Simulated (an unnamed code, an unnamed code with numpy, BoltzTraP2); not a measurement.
## What limits the mobility in Ba2SeO (invented, CuAu-ordered zincblende type)

Aim: how strongly do carriers in Ba2SeO (invented, CuAu-ordered zincblende type) couple to the lattice, and what mobility can be expected? The cell was relaxed beforehand at this level; its volume lies 17.1 % under that of the starting entry.

Main program and level: unnamed code; DFT PBE, scalar-relativistic, plane waves, PAW.

### 1. The structure

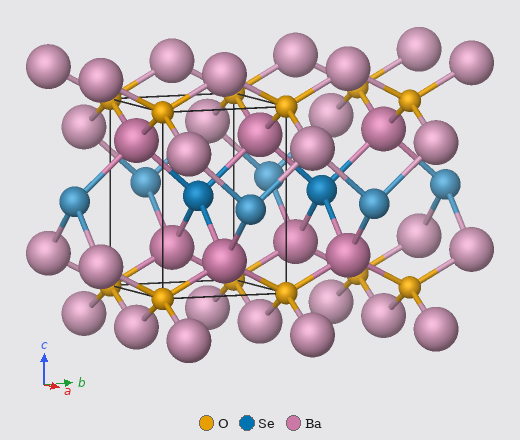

The cell as given, slightly off an axis (oxygen orange, selenium blue, barium pink). 1×2×1 cells are drawn. Some periodic images of atoms are drawn too.

### 2. Tighter thresholds

The runs that follow take small differences, which need a base closer to rest than an ordinary relaxation gives.

Input file input.yaml:

```yaml
crystal:
  lattice:
    - [4.6678727567, 0.0, 0.0]
    - [0.0, 4.6678727567, 0.0]
    - [0.0, 0.0, 6.5266959482]
  atoms:
    - { symbol: O, position: [0.0, 0.0, 0.0] }
    - { symbol: Se, position: [0.5, 0.5, 0.5] }
    - { symbol: Ba, position: [0.0, 0.5, 0.1876489395] }
    - { symbol: Ba, position: [0.5, 0.0, 0.8123510605] }
kpoints:
  mp_grid: { grid: [6, 6, 4] }
hamiltonian:
  xc: pbe
scf:
  occupations: { method: fixed }
output:
  forces: true
  stress: true
  eigenvalues: true
relax:
  adjacent_minimum: "off"
  f_tol: 0.001
  max_steps: 60
  cell: { stress_tol: 0.01 }
```

The run is started by

```
dft run input.yaml --threads 2 --pin off --max-ram 5120MiB --backend cpu --events-out ev --progress --plain --runs-dir out
```

Numbers of over 12 decimals in the logs are rounded to 6 here.

The log of the run:

```text
Engine: dft, x86_64-unknown-linux-gnu
Pseudopotentials: kind: paw
Pseudopotential: O, paw, valence charge 6, recommended cutoff 420 eV (normal), O.paw
Pseudopotential: Se, paw, valence charge 16, recommended cutoff 420 eV (normal), Se.paw
Pseudopotential: Ba, paw, valence charge 10, recommended cutoff 420 eV (normal), Ba.paw
Functional definition: PBE
  parameter kappa = 0.804
[...]
F+E_penalty+E_count = -17941.47288965 eV   max|allowed force component| = 5.316e-4 eV/Å   (the final SCF, on the basis selected at the relaxed cell)
  cell:  # Å, volume = 142.0866 Å³
    - [4.678625, 0, 0]
    - [0, 4.678625, 0.0]
    - [0, 0.0, 6.491075]
  atoms:
    - { symbol: O, position: [0, 0, 0] }
    - { symbol: Se, position: [0.5, 0.5, 0.5] }
    - { symbol: Ba, position: [0, 0.5, 0.186893] }
    - { symbol: Ba, position: [0.5, 0, 0.813107] }
[key lines of the parts left out:]
SCF converged after 8 iterations
Free energy (F): -17941.472890 eV
Fermi energy:    4.952327 eV
P = ⅓ Tr σ = -0.0005 GPa (-0.005 kbar)
```

Run time: 35 s. Hardware: 2 threads of Intel Xeon Platinum 8488C (Sapphire Rapids), shared host; peak memory 0.49 GiB; 68 s of CPU time.

Step by step:

```csv
step,energy less that of the first step (eV),largest force component (eV/Å),pressure (GPa),volume (Å³)
1,0.0000,0.0029,-0.01,142.21
2,-0.0001,0.0071,0.01,142.09
3,-0.0001,0.0012,0.00,142.12
4,-0.0001,0.0023,0.00,142.13
5,-0.0001,0.0046,0.00,142.12
6,-0.0001,0.0027,0.00,142.10
7,-0.0001,0.0005,0.00,142.09
8*,-0.0001,0.0005,0.00,142.09
```

Relaxation steps marked * repeat the geometry before them on a plane-wave basis chosen anew for their cell, so energy and pressure can jump there.

The run keeps the 8 symmetry operations that it works with, so distortions that break them were not tested.

```csv
"conventional cell, symmetrised",before,after,change
a (Å),4.668,4.679,+0.2 %
b (Å),4.668,4.679,+0.2 %
c (Å),6.527,6.491,-0.5 %
volume (Å³/atom),35.55,35.52,-0.1 %
```

Final coordinates:

```cif
data_structure
_symmetry_space_group_name_H-M 'P 1'
_symmetry_Int_Tables_number 1
_cell_length_a 4.6786
_cell_length_b 4.6786
_cell_length_c 6.4911
_cell_angle_alpha 90.000
_cell_angle_beta 90.000
_cell_angle_gamma 90.000
_cell_volume 142.09
loop_
_atom_site_label
_atom_site_type_symbol
_atom_site_fract_x
_atom_site_fract_y
_atom_site_fract_z
_atom_site_occupancy
O1 O 0.00000 0.00000 0.00000 1
Se2 Se 0.50000 0.50000 0.50000 1
Ba3 Ba 0.00000 0.50000 0.18689 1
Ba4 Ba 0.50000 0.00000 0.81311 1
```

Numbers from this step:

```
free energy                         : -17941.4729 eV
pressure                            : -4.74e-4 GPa
energy per atom                     : -4485.3682 eV
volume per atom                     : 35.52 Å³
VBM k                               : 0, 0, 0
CBM k                               : 0, 0, 0
gap on the ground-state mesh        : 1.843 eV
direct gap on the ground-state mesh : 1.843 eV
```

The cell shrank by 0.1 % in volume.

### 3. Curvature at the band edges

Central differences along 13 directions give the curvature at each extremum. Two step lengths are used, which the caption names.

Input file input.yaml:

```yaml
crystal:
  lattice:
    - [4.6786248088, 0.0, 0.0]
    - [0.0, 4.6786248088, 0.0]
    - [0.0, 0.0, 6.4910753889]
  atoms:
    - { symbol: O, position: [0.0, 0.0, 0.0] }
    - { symbol: Se, position: [0.5, 0.5, 0.5] }
    - { symbol: Ba, position: [0.0, 0.5, 0.1868925938] }
    - { symbol: Ba, position: [0.5, 0.0, 0.8131074062] }
kpoints:
  mp_grid: { grid: [6, 6, 4] }
hamiltonian:
  xc: pbe
scf:
  occupations: { method: gaussian, width: 0.01 }
  n_extra_bands: 10
output:
  eigenvalues: true
  eigenstates:
    kpoints:
      - [0.0, 0.0, 0.0]
      - [0.00595701, 0.0, 0.0]
      - [0.0, 0.00595701, 0.0]
      - [0.0, 0.0, 0.008264694]
      - [0.004212242, 0.004212242, 0.0]
      - [0.004212242, -0.004212242, 0.0]
      - [0.004212242, 0.0, 0.005844021]
      - [0.004212242, 0.0, -0.005844021]
      [... 151 more points cut here ...]
checkpoint:
  read: start.run
  write: ck
  compress: false
  write_wavefunctions: false
  write_every: 100000
```

The log of the run:

```text
Warning: checkpoint.read: basis.xc_grid differs: saved 2, current 1 (points along each axis for each point of the dense box; where the key is left out runs that use forces, runs that use the stress, dielectric runs by a finite field, finite-displacement phonons, runs of phonons.displacement_patterns under a GGA or a meta-GGA, phonons by method: dfpt, dielectric runs by the response, runs on support functions, runs on [...]
[...]
--- Band table (eV; the first three rows and the last of 30) ---
  k-point 0: bands = [... 17 lower, 4.0656, 4.0656, 4.9523, 4.9523, 6.7953, 8.2133, 9.1149, 10.0308, ... 6 higher]
  k-point 1: bands = [... 17 lower, 4.1474, 4.1474, 4.8297, 4.8297, 7.3793, 8.3463, 9.3720, 10.1164, ... 6 higher]
  k-point 2: bands = [... 17 lower, 4.2715, 4.2715, 4.6664, 4.6664, 8.1129, 8.7204, 9.2612, 9.8633, ... 6 higher]
  k-point 29: bands = [... 17 lower, 4.3451, 4.3451, 4.5591, 4.8564, 8.0946, 8.5886, 8.5886, 8.6727, ... 6 higher]
[key lines of the parts left out:]
SCF converged after 2 iterations
Free energy (F): -17941.472976 eV
Fermi energy:    5.873846 eV
```

It took 18 s on 2 threads; peak memory 0.66 GiB; 35 s of CPU time.

This step gave:

* free energy: -17941.4730 eV
* gap: 1.843 eV
* least direct gap at the extrema: 1.843 eV

Principal masses from central differences at 0.008 and 0.03 1/Å; none where several bands meet, where no mass tensor could be fitted or where the gap at the point is too small for a parabola. Band extrema:

```csv
band,point,k1,k2,k3,valleys in the zone,degeneracy,E - E_VBM (eV),direct gap there (eV),m1 (m_e),m2 (m_e),m3 (m_e),DOS mass of one valley (m_e),conductivity mass (m_e),non-parabolicity (1/eV)
conduction,Γ,0,0,0,1,1,1.843,1.843,0.319,0.476,0.476,0.417,0.409,-
valence,Γ,0,0,0,1,2,0,1.843,-,-,-,-,-,-
valence,Γ-M 0.84,0.4219,0.4219,0,4,1,-0.0841,3.156,2.48,6.43,6.84,4.78,4.26,-
```

The refined gap is 1.843 eV, within a few meV of the value on the ground-state mesh. Spin–orbit coupling is left out, and with these heavy atoms it can move the edges and change the masses.

### 4. Deformation potentials

Levels of different cells share no zero. Differences between bands need none; single edges are taken against the potential at the nuclei and a deep semicore band.

This step: DFT PBE, scalar-relativistic, plane waves, PAW (unnamed code with numpy post-processing).

Numbers from this step:

- modulus for uniform scaling (Voigt): 33.8 GPa
- conduction volume potential: -1.554 eV, from the deepest semicore band
- valence volume potential: -0.434 eV, from the deepest semicore band
- longitudinal constants: 47.4, 47.4, 30.8 GPa, along x, y and z of the run's Cartesian frame, ions relaxed
- effective acoustic potentials: 2.4, 0.75 eV, electrons and holes, as the scattering model takes them: the volume part, with a shear part where a uniaxial potential or b and d were obtained; below cubic symmetry the r.m.s. over the strain directions that were run, each counted once
- bulk modulus: 30.1 GPa
- volume deformation potential of the gap: -1.12 eV, dE_gap/dlnV
- pressure coefficient of the gap: 129.7 meV/GPa

Central differences at +-0.005; hydro per unit volume strain; mean over a degenerate set; potential at the nuclei: smooth potential under a Gaussian of 0.2 Å, mean over atoms; neither reference gives absolute potentials. Deformation, by row:

```csv
strain,band,point,kx (Å⁻¹),ky (Å⁻¹),kz (Å⁻¹),"dE/d(strain), from the electrostatic potential at the nuclei (eV)",the same from the deepest semicore band (eV),lowest branch less the mean (eV),highest branch less the mean (eV)
hydro,conduction,Γ,0,0,0,0.149,-1.554,-,-
hydro,valence,Γ,0,0,0,1.27,-0.434,0,0
xx,conduction,Γ,0,0,0,0.544,-0.672,-,-
xx,valence,Γ,0,0,0,0.881,-0.335,-0.807,0.807
zz,conduction,Γ,0,0,0,-0.666,-3.331,-,-
zz,valence,Γ,0,0,0,2.064,-0.601,0,0
```

One per cent more volume, by uniform scaling, moves the gap of 1.84 eV by -11 meV.

### 5. Zone-centre phonons and dielectric response

Polar scattering is set by the two dielectric constants and the longitudinal optical modes, which linear response at the zone centre gives.

This step: DFT PBE, scalar-relativistic, plane waves, PAW (unnamed code).

input.yaml, the sections that differ from step 3:

```yaml
scf:
  occupations: { method: fixed }
output:
  eigenvalues: true
phonons:
  method: dfpt
  dielectric: true
  rigid_motions: translations
# crystal, kpoints, hamiltonian: as in step 3
# checkpoint: removed
```

The log of the run:

```text
[...]
Crystal: 4 atoms, lattice volume = 142.087 Å³
Basis set: ecut = 420 eV, 2765 PW (Γ), exchange–correlation on 64×64×90 points (8 copies of the dense FFT grid, shifted against one another)
Bands: 26, of which v1, the nominal top of the filled ones, is band 21 counted from 1 (20 counted from 0)
Symmetry: 8 space group operations
k-points: 76 of 144 (irreducible under 1 space group operation, time reversal used)
[...]
optical modes at Γ + LO–TO along q̂ = [1.0000, 0.0000, 0.0000]:
      ω (cm⁻¹)  modes    IR ((D/Å)²/amu)
[...]
optical modes at Γ + LO–TO along q̂ = [0.0000, 1.0000, 0.0000]:
      ω (cm⁻¹)  modes    IR ((D/Å)²/amu)
[...]
optical modes at Γ + LO–TO along q̂ = [0.0000, 0.0000, 1.0000]:
      ω (cm⁻¹)  modes    IR ((D/Å)²/amu)
[...]
133.10      2             0.3027
        174.57      1             1.7851
        183.87      2            24.0891
        325.92      1             9.3178
[key lines of the parts left out:]
SCF converged after 10 iterations
Free energy (F): -17941.472890 eV
Fermi energy:    4.952330 eV
```

Wall time 1.9 min (2 threads); peak memory 1.6 GiB; 3.6 min of CPU time.

Numbers from this step:

* free energy: -17941.4729 eV
* point group: -42m

ε∞:

```
4.15 0.00 0.00
0.00 4.15 0.00
0.00 0.00 4.47
```

ε₀ (ions relaxed, fixed cell):

```
10.92  0.00  0.00
 0.00 10.92  0.00
 0.00  0.00  8.79
```

Born charge (rows field, columns displacement) (e), principal values of the symmetric part by kind of site:

```csv
atom,atoms with these values,low,middle,high,mean
O1,1,-2.58,-2.58,-2.24,-2.47
Se2,1,-2.56,-1.97,-1.97,-2.17
Ba3,2,1.95,2.40,2.60,2.32
```

In full for Ba3:

```
1.95 0.00 0.00
0.00 2.60 0.00
0.00 0.00 2.40
```

Transverse modes. Lines of the infrared spectrum (strongest = 100):

```csv
position (cm⁻¹),label,"IR intensity ((D/A)^2/amu), degenerate modes summed, relative"
63,E,2.8
117,A1,0.0
133,E,1.3
145,B2,17
184,E,100
280,B2,29
```

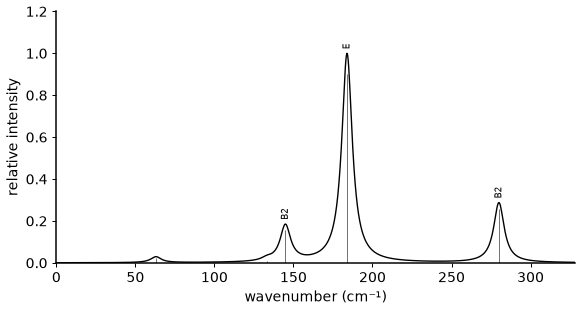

The infrared spectrum, broadened with Lorentzians of width 8 cm⁻¹; bars mark the lines.

No LO-TO term; unit eigenvectors of the mass-weighted matrix. The modes at Γ (shares of kinetic energy by element, %):

```csv
mode,frequency (cm⁻¹),symmetry,O %,Se %,Ba %
1,0.0,-,4,21,74
2,0.0,-,4,21,74
3,0.0,-,4,21,74
4,63.0,E,2,27,71
5,63.0,E,2,27,71
6,117.2,A1,0,0,100
7,133.1,E,5,50,46
8,133.1,E,5,50,46
9,144.9,B2,0,76,23
10,183.9,E,89,2,9
11,183.9,E,89,2,9
12,280.0,B2,95,2,2
```

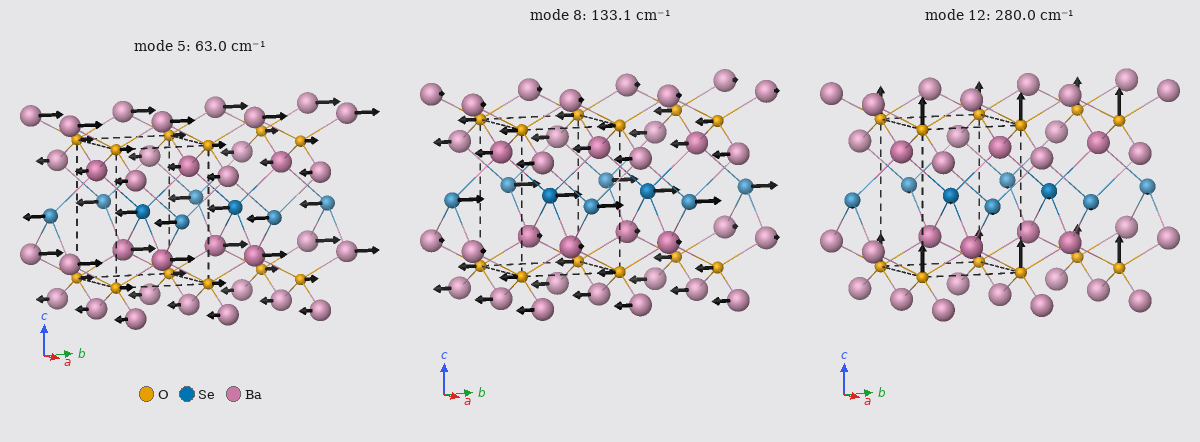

Displacement patterns of modes 5, 8 and 12 at Γ; arrows are exaggerated. 1×2×1 cells are drawn. Some periodic images of atoms are drawn too.

The ions raise the dielectric constant from 4.26 to 10.2, as means over the axes. At Γ itself the modes leave out the LO-TO term; with it the longitudinal polar modes lie above their transverse partners.

### 6. Polaron and mobility models

The masses and dielectric data now enter closed formulas: Feynman's polaron for polar coupling, and, with the potentials and the stiffness, relaxation times for acoustic, polar and impurity scattering.

This step: DFT PBE, scalar-relativistic, plane waves, PAW (unnamed code with numpy post-processing).

Numbers from this step:

```
electron hydrogenic level : 53.4 meV, effective-mass donor or acceptor, conductivity mass and static constant
electron bohr radius      : 13.2 Å
```

Parabolic valleys; elastic rates added, polar scattering with in-scattering (Rode's ladder). Electrons at 300 K, model:

```csv
n = N_ionised (cm^-3),mobility (cm²/Vs),|S| (uV/K),conductivity (S/cm),power factor (uW/cm K²)
1.00e15,60.4,944,0.00968,0.00863
1.00e16,60,747,0.0961,0.0535
1.00e17,57.6,551,0.923,0.281
1.00e18,50.7,364,8.12,1.08
1.00e19,43.5,192,69.6,2.57
1.00e20,48.3,64,774,3.21
```

Isotropic Froehlich model, one effective LO mode; binding, v, w, mass and radius near 0 K, while the mobility takes v and w at 300 K. Polarons, by row:

```csv
carrier,Froehlich alpha,alpha hw (meV),Feynman binding energy (meV),v,w,model mass v²/w² (band masses),radius (Å),Hellwarth mobility at 300 K (cm²/Vs)
electron,1.78,59.9,61.7,3.16,2.7,1.37,30.9,35.9
hole,4.01,135,145,3.64,2.31,2.49,8.56,1.69
```

300 K, model. The mobility, electron, mobility by carriers:

```csv
carriers (cm^-3),"mobility, electron, mobility (cm²/Vs)"
1.0e15,60.4
1.0e16,60
1.0e17,57.6
1.0e18,50.7
1.0e19,43.5
1.0e20,48.3
```

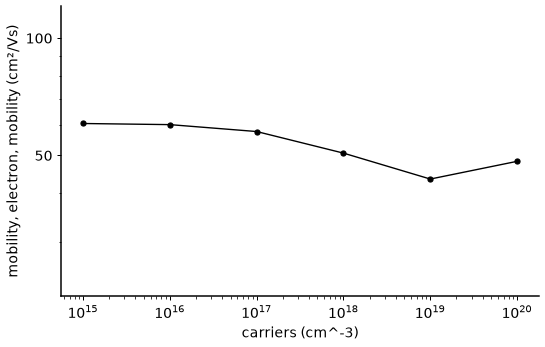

Mobility, electron, mobility against carriers.

Models at n = N_ionised = 1e16 cm^-3; no intervalley or optical deformation scattering. The electron mobility by temperature; values in cm²/Vs:

```csv
temperature (K),Hellwarth polaron,acoustic,polar optical,impurity,total
100,258,20900,1290,10000,954
150,93.2,11400,296,16000,270
200,57.5,7410,135,22500,129
300,35.9,4040,61.5,36900,60
400,28.3,2620,42.5,52800,41.6
500,24.3,1880,34.4,69900,33.6
700,20,1130,27.1,1.1e5,26.2
```

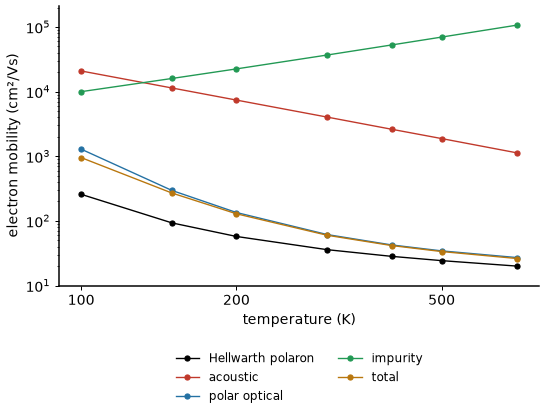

Electron mobility, plotted against temperature.

Models at n = N_ionised = 1e16 cm^-3; no intervalley or optical deformation scattering. Hole mobility, Hellwarth polaron against temperature:

```csv
temperature (K),"hole mobility, Hellwarth polaron (cm²/Vs)"
100,11.5
150,4.1
200,2.56
300,1.69
400,1.41
500,1.27
700,1.13
```

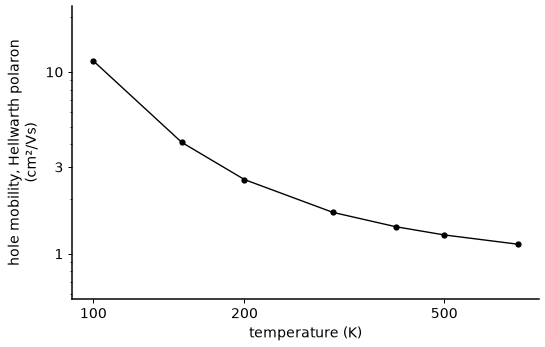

Hole mobility, Hellwarth polaron against temperature.

Formulas: α = (e²/4πε₀ħ)(1/ε∞ − 1/ε₀)√(m/2ħω) with the density-of-states mass of one valley; Feynman's variational v and w at temperature (Ōsaka), with Hellwarth's mobility on the conductivity mass; acoustic rate ∝ D² kT g(E)/C; Brooks–Herring impurities; elastic rates added at each energy, and the polar term solved with its in-scattering on Rode's ladder of energies E ± ħω; hydrogenic level 13.6 eV · m/ε₀² on the conductivity mass. The relaxation-time rows were computed again from the same inputs, since a first pass had left out the in-scattering and read low.

The models took:

| Item | Value |
| --- | --- |
| masses from | DFT PBE, scalar-relativistic, plane waves, PAW  |
| coupling from | DFT PBE, scalar-relativistic, plane waves, PAW  |
| ε∞ | 4.255  |
| ε static | 10.21  |
| LO energy | 33.74 meV, effective (Hellwarth-Biaggio B) |
| longitudinal modulus | 41.9 GPa |
| potential reference | deepest semicore band  |
| electron DOS mass | 0.417 m_e, one valley and band |
| electron conductivity mass | 0.409 m_e |
| electron valleys or bands | 1  |
| electron deformation potential | 2.4 eV (0.5 at least) |
| hole DOS mass | 2.12 m_e, one valley and band |
| hole conductivity mass | 2.22 m_e |
| hole valleys or bands | 2  |

### 7. Outcome

```json
{
 "electron polaron": "α = 1.78, binding 61.7 meV, Hellwarth mobility (polar modes) 35.9 cm²/Vs at 300 K",
 "hole polaron": "α = 4.01, binding 145 meV, Hellwarth mobility (polar modes) 1.69 cm²/Vs at 300 K",
 "electron mobility, model, 300 K, 1e17 cm⁻³": "57.6 cm²/Vs",
 "electron hydrogenic level": "53.4 meV, effective-mass donor or acceptor, conductivity mass and static constant",
 "electron bohr radius": "13.2 Å"
}
```

In words: The relaxation-time mobilities include in-scattering, computed again from the inputs after a first pass without it. Both carriers couple with intermediate strength, and form large polarons of raised mass. No relaxation-time mobility is given for the hole: its polar coupling is too strong for a scattering picture. The continuum model cannot tell whether a carrier traps itself on a few atoms, as holes do in many halides and oxides. Two models stand side by side: the polaron model dresses the carrier and counts polar modes alone, while the relaxation-time model keeps the bare mass and adds acoustic and impurity scattering, so their mobilities need not agree. Hellwarth's formula also reads low where kT is well under the phonon energy, by about 3kT/2ħω. For electrons at 300 K and 1e16 cm⁻³ the polar optical scattering limits the model's mobility. The pressure coefficient in the table follows from the strain along each axis, since pressure strains this cell unevenly. These are closed-form models on parabolic, isotropic bands, good for trends. They leave out intervalley, optical deformation and piezoelectric scattering, so where polar coupling is weak the mobilities can be several times too high, for holes up to ten times. Semilocal functionals usually give gaps that are too small, and light masses that are too light along with them. Spin–orbit coupling is left out, which can shift and split bands of the heavier elements. The structure was built on a prototype and is not known to exist; its stability against other structures was not tested. Heavy hole masses rest on level differences of a few meV, which the changing plane-wave count disturbs at this cutoff; they can be off by a quarter. Below cubic symmetry pressure strains the axes unequally, so the pressure coefficient is built from the potentials along the axes and differs from −a/B.

[Launcher and loader lines and one remark on files are left out of these logs.]

[Logs are printed without paths, hosts, clocks, repeated set-up lines and the standing remarks that a program may print on its own settings, such as how far it seeks lower states.]

[Hosts, paths, dates, database ids (printed as entryN), source tags and the programs' standing remarks are cut or masked in the printed files.]
